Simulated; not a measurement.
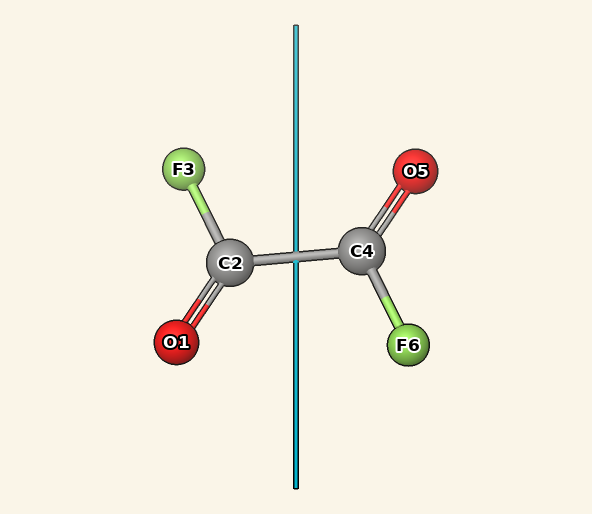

A line through the centre of mass is drawn in. Distant atoms are faded towards the background colour. The computed structure is the end point of a PBE0-D4/def2-TZVP optimisation.

Is the line a proper rotation axis of the structure, and of what order?

Answer. No. The point group is C2h, with 1 C2 axis, 1 mirror plane and a centre of inversion, and this line isn't one of its proper axes.

Timing: the PBE0-D4/def2-TZVP relaxation behind this took 15 s of wall time on one NVIDIA H100 GPU, with 2 threads of AMD EPYC 7R13. Shared host and GPU; development build.
